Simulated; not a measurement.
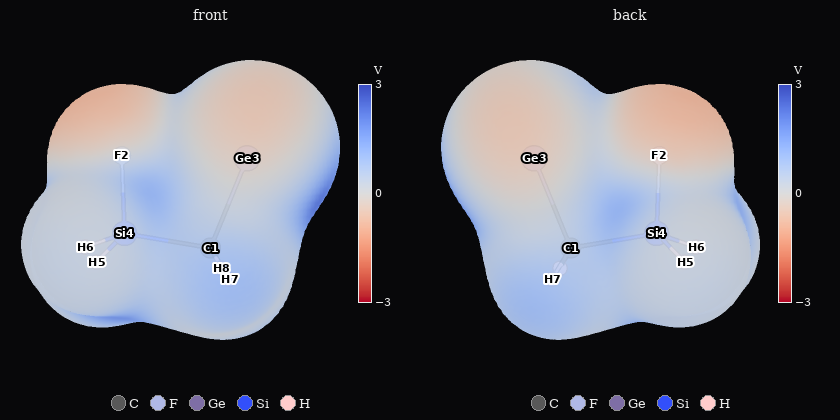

*CH$_{4}$FGeSi (SMILES F[SiH2][CH2][Ge]) (doublet). The electrostatic potential painted on the density surface at 0.002 e/bohr³, seen from the front and from behind; red is negative and blue positive.*

Geometry: B3LYP-D3(BJ)/def2-SVP.

These are results of isolated molecule in a Gaussian basis; Kohn-Sham density functional theory, functional PBE0, not measurements.

```xyz
8

C     1.1085    0.8123    0.3770
F    -1.2932   -0.4236   -0.1316
Ge   -0.5328    2.0404    0.5426
Si    0.3288   -0.8068   -0.0895
H     0.6750   -1.3019   -1.4474
H     0.4751   -1.8877    0.9200
H     1.7950    1.1749   -0.4058
H     1.6480    0.7437    1.3361
```

> Which sites attract a positive test charge, and which a negative one?

A positive charge is drawn to the negative regions and a negative charge to the positive ones. The most negative region (about −0.9 V) lies over F2, the most positive (about +2.2 V) over Ge3.

Timing: the run behind this (8 atoms in its input) took 21 s (wall time) on 2 threads of Intel Xeon Platinum 8259CL (Skylake/Cascade Lake). The host was shared, so the time is rough. The program was a development build.
